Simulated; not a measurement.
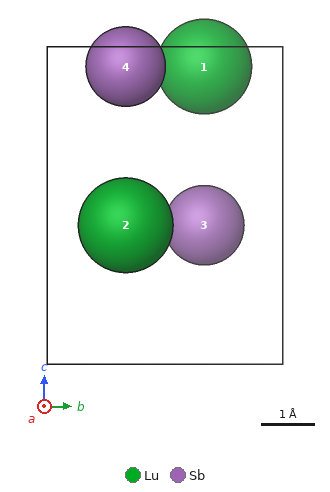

**Figure 1.** The input geometry (spheres-only view of the cell of the calculation, along the a axis; atoms are numbered from 1 in the order of the input). An atom can appear more than once, as a periodic image.

**Run report: LuSb, single-point calculation**

LuSb (P6₃/mmc, 4 atoms in the cell), computed with DFT, PBEsol, plane waves, PAW, no spin polarisation.

The structure was built on a prototype by a generator. The geometry comes from this level: r2SCAN. It belongs to a series of runs on one base structure; here: kpoints.mp_grid.grid = [2, 2, 2]. Figures and captions count atoms from 1; the log counts them from 0 in places.

Input:
```yaml
crystal:
  lattice:
    - [5.1589793404, 0.0, 0.0]
    - [-2.5794896702, 4.4678071664, 0.0]
    - [0.0, 0.0, 6.0161764338]
  atoms:
    - { symbol: Lu, position: [0.3333333333, 0.6666666667, -0.0625] }
    - { symbol: Lu, position: [0.6666666667, 0.3333333333, 0.4375] }
    - { symbol: Sb, position: [0.3333333333, 0.6666666667, 0.4375] }
    - { symbol: Sb, position: [0.6666666667, 0.3333333333, 0.9375] }
kpoints:
  mp_grid: { grid: [2, 2, 2] }
hamiltonian:
  xc: pbesol
scf:
  occupations: { method: fermi_dirac, width: 0.02 }
  n_extra_bands: 5
output:
  forces: true
  stress: true
  eigenvalues: true
```

Launched with:
```bash
dft run input.yaml --threads 4 --pin off --max-ram 3686MiB --backend cpu --events-out ev --progress --plain --runs-dir out
```

The program's output:
```
scf.n_extra_bands = 5 over 40 filled bands (N_el = 80.0): the run solves 45 bands
Engine: dft, aarch64-unknown-linux-gnu
Pseudopotentials: kind: paw
Pseudopotential: Lu, paw, valence charge 25, recommended cutoff 420 eV (normal), Lu.paw
Pseudopotential: Sb, paw, valence charge 15, recommended cutoff 420 eV (normal), Sb.paw
Functional definition: PBEsol
  exchange = pbesol_x
  correlation = pbesol_c
Crystal: 4 atoms, lattice volume = 138.669 Å³
Basis set: ecut = 420 eV, 2679 PW (Γ), exchange–correlation on 72×72×90 points (8 copies of the dense FFT grid, shifted against one another)
Bands: 45, of which v1, the nominal top of the filled ones, is band 40 counted from 1 (39 counted from 0)
Symmetry: 24 space group operations
Space group: P63/mmc (ITA 194), of the structure as read, at distance tolerance 5.2e-5 Å
k-points: 4 of 8
Non-local potential: Lu, projectors of the file, l = 0: 3, l = 1: 2, l = 2: 2, l = 3: 3
Non-local potential: Sb, projectors of the file, l = 0: 2, l = 1: 2, l = 2: 2, l = 3: 2
PAW form: soft (Blöchl's): semilocal exchange-correlation on the pseudo side does not see the compensation charge
PAW frozen core: Lu, regenerated for the run's functional, and the local potential with it (the file was generated under x = pbe(κ = 0.804, μ = 0.2195149727645171), c = pbe(β = 0.06672455060314922))
PAW frozen core: Sb, regenerated for the run's functional, and the local potential with it (the file was generated under x = pbe(κ = 0.804, μ = 0.2195149727645171), c = pbe(β = 0.06672455060314922))
PAW one-centre angular grid: Lu, 590 points (default); XC on 64 Gauss nodes
PAW one-centre angular grid: Sb, 590 points (default); XC on 64 Gauss nodes
Initial density: superposition of atomic densities (neutral atoms: chi_scale 0, normalization atom), corrected by the library's trained network
Initial wavefunctions: pseudopotential atomic-orbital guess
Functional: x = pbesol(κ = 0.804, μ = 0.12345679012345678), c = pbesol(β = 0.046)
SCF iter   1: F=—  HF=-42041.606101 eV  |F-HF|=—  |Δ(HF+E_count)|=         —  Δρ=4.81e-3  dr2=3.27e-2  ethr=1.77e-3  ⟨swp⟩=8.0  Hψ=774  notcnv=0
preconditioner: auto → LDOS  [insulator: Δε(μ)=0.839 eV  Ē_g=16.358 eV  σ=0.020 eV  W_gap=0.67  n_scr=28 (ndim 8)  ℏωp=27.5 eV  f_vac=0.162  D(μ)=8.33/eV (n_scr^D=84)  ε∞_Penn≈3.8  β→1.0]
SCF iter   2: F=—  HF=-42041.592608 eV  |F-HF|=—  |Δ(HF+E_count)|=   1.35e-2  Δρ=1.67e-3  dr2=2.45e-3  ethr=4.09e-5  ⟨swp⟩=4.5  Hψ=522  notcnv=0  defer=1
SCF iter   3: F=—  HF=-42041.594916 eV  |F-HF|=—  |Δ(HF+E_count)|=   2.31e-3  Δρ=1.31e-3  dr2=2.65e-3  ethr=3.06e-6  ⟨swp⟩=3.2  Hψ=525  notcnv=0  defer=1
SCF iter   4: F=—  HF=-42041.593566 eV  |F-HF|=—  |Δ(HF+E_count)|=   1.35e-3  Δρ=7.33e-4  dr2=4.54e-4  ethr=3.06e-6  ⟨swp⟩=3.0  Hψ=444  notcnv=0  defer=1
SCF iter   5: F=—  HF=-42041.593209 eV  |F-HF|=—  |Δ(HF+E_count)|=   3.57e-4  Δρ=2.54e-4  dr2=8.61e-5  ethr=5.68e-7  ⟨swp⟩=3.0  Hψ=474  notcnv=0  defer=1
SCF iter   6: F=—  HF=-42041.593224 eV  |F-HF|=—  |Δ(HF+E_count)|=   1.55e-5  Δρ=1.15e-4  dr2=2.80e-5  ethr=1.08e-7  ⟨swp⟩=2.0  Hψ=335  notcnv=0  defer=1
SCF iter   7: F=—  HF=-42041.593220 eV  |F-HF|=—  |Δ(HF+E_count)|=   4.44e-6  Δρ=4.12e-5  dr2=3.01e-6  ethr=3.50e-8  ⟨swp⟩=2.0  Hψ=262  notcnv=0  defer=1
SCF iter   8: F=—  HF=-42041.593220 eV  |F-HF|=—  |Δ(HF+E_count)|=   3.14e-7  Δρ=1.40e-5  dr2=1.48e-7  ethr=3.76e-9  ⟨swp⟩=2.2  Hψ=362  notcnv=0  defer=1
SCF iter   9: F=-42041.593220 eV  HF=-42041.593220 eV  |F-HF|=8.45e-9  |Δ(HF+E_count)|=   1.50e-8  Δρ=4.09e-6  dr2=1.55e-8  ethr=1.25e-10  ⟨swp⟩=9.8  Hψ=1122  notcnv=0
SCF 1 converged in 9 iterations: F = -42041.593220 eV  dr2 = 1.55e-8
  greatest PAW one-centre occupation: 0.998 electrons in one spin orbital (limit 2), on the Lu atom at site 1 (counted from 0), in its partial waves of l = 0
```

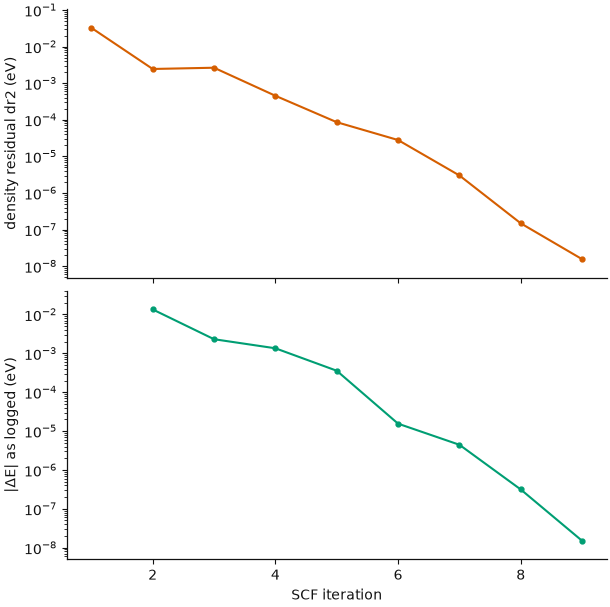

**Figure 2.** Convergence of the self-consistent field: density residual dr2 and size of the energy change against the SCF iteration. The residual falls almost steadily, with no more than small rises.

```
SCF converged after 9 iterations
Free energy (F): -42041.593220 eV
Harris-Foulkes:  -42041.593220 eV  (|F-HF|=8.45e-9)
Internal energy: -42041.583672 eV  (E = F + TS)
E sigma→0 (E₀):  -42041.588446 eV
Entropy (-TS):   -0.009548 eV (-2.387 meV/atom)
Fermi energy:    9.742700 eV
--- Per-component energies (eV) ---
  E_band       = -587.867193
  E_kinetic    = 1253.289528
  E_local      = -19425.978884  (includes V_loc(G=0)·N_el)
  E_nonlocal   = 1895.476464
  E_hartree    = 8346.090157
  E_xc         = -707.401587
  E_vxc        = -707.679253  (∫ρ·V_xc dr)
  E_paw        = -23513.436855  (= ΣΔE_a)
  E_vpaw       = -295.149225  (= ΣTr[D̂ρ^β])
  E_aug_tail   = 0.000061  (compensation charges beyond the density's cutoff)
  E_ewald      = -9892.670605
  E_core_change = 3.048049  (= ΣΔE_core)
  E_smearing   = -0.009548  (= −TS)
  E_closure    = 0.000000  (closes the sum)
  Σ components = -42041.593220   (vs F -42041.593220, Δ=0.00e0)
--- Forces (eV/Å), atoms counted from 1 ---
  atom   1  Lu    -0.00000000    -0.00000000     0.00000000
  atom   2  Lu    -0.00000000     0.00000000     0.00000000
  atom   3  Sb    -0.00000000    -0.00000000     0.00000000
  atom   4  Sb    -0.00000000     0.00000000     0.00000000
  max |Σ_I F_I| component: 1.39e-16 eV/Å
--- Stress (GPa, compression-positive) ---
       -0.852758       0.000000       0.000000
        0.000000      -0.852758       0.000000
        0.000000       0.000000      -2.177581
  P = ⅓ Tr σ = -1.2944 GPa (-12.944 kbar)
--- Band table (eV) ---
  k-point 0: bands = ["-47.4514", "-47.4500", "-18.7564", "-18.7560", "-18.7272", "-18.7272", "-18.7247", "-18.7247", "-18.7007", "-18.7007", "-18.6941", "-18.6941", "-18.1353", "-18.0888", "-18.0822", "-18.0822", "-18.0655", "-18.0655", "-0.6721", "0.6937", "3.7858", "3.7989", "3.8021", "3.8053", "3.8056", "3.8056", "3.8064", "3.8064", "3.8079", "3.8079", "3.8115", "3.8115", "3.8133", "3.8212", "6.4311", "7.1298", "7.1298", "7.7093", "7.7093", "9.9760", "10.2516", "10.2516", "10.7582", "10.8067", "12.0251"]
  k-point 1: bands = ["-47.4506", "-47.4506", "-18.8198", "-18.8198", "-18.7325", "-18.7325", "-18.7325", "-18.7325", "-18.6932", "-18.6932", "-18.6932", "-18.6932", "-18.0712", "-18.0712", "-18.0712", "-18.0712", "-18.0435", "-18.0435", "0.1258", "0.1258", "3.8005", "3.8005", "3.8025", "3.8025", "3.8025", "3.8025", "3.8067", "3.8067", "3.8150", "3.8150", "3.8177", "3.8177", "3.8177", "3.8177", "6.4953", "6.4953", "7.2021", "7.2021", "7.2021", "7.2021", "11.6206", "11.6206", "11.8897", "11.8897", "11.8897"]
  k-point 2: bands = ["-47.4509", "-47.4504", "-18.7771", "-18.7770", "-18.7045", "-18.7029", "-18.7015", "-18.7010", "-18.6994", "-18.6934", "-18.6690", "-18.6673", "-18.1267", "-18.1158", "-18.1154", "-18.1117", "-18.1000", "-18.0896", "0.0527", "0.5512", "3.7799", "3.7831", "3.7881", "3.7910", "3.7936", "3.8023", "3.8034", "3.8062", "3.8097", "3.8120", "3.8130", "3.8138", "3.8145", "3.8147", "5.9555", "7.1111", "7.1266", "7.1867", "7.6912", "8.9195", "9.7566", "10.1474", "11.4432", "11.4728", "11.4974"]
  k-point 3: bands = ["-47.4506", "-47.4506", "-18.8358", "-18.8358", "-18.7131", "-18.7131", "-18.7039", "-18.7039", "-18.6897", "-18.6897", "-18.6681", "-18.6681", "-18.1484", "-18.1484", "-18.0977", "-18.0977", "-18.0136", "-18.0136", "0.5668", "0.5668", "3.7822", "3.7822", "3.7924", "3.7924", "3.8032", "3.8032", "3.8067", "3.8067", "3.8148", "3.8148", "3.8168", "3.8168", "3.8288", "3.8288", "5.1779", "5.1779", "7.5569", "7.5569", "7.6614", "7.6614", "10.5805", "10.5805", "11.6142", "11.6142", "12.3300"]
```

Results in brief:

```csv
quantity,value
outcome,converged
space group (tolerance 0.01 Å),P6₃/mmc (194)
electrons treated,80
free energy,−42041.5932 eV
Fermi energy,9.743 eV
band gap,none (metallic)
pressure,−1.29 GPa
largest force (length of the vector),under 0.001 eV/Å
hardware,"4 threads of Arm Neoverse N1, 112 GiB of memory available, shared host"
wall time,1.6 s (CPU time 4.7 s)
peak memory,0.41 GiB
```

Notes:

Settings chosen away from the usual ones: kpoints.mp_grid.grid = [2, 2, 2]. The k-point mesh is coarse for a cell of this size, so the results may not be converged.
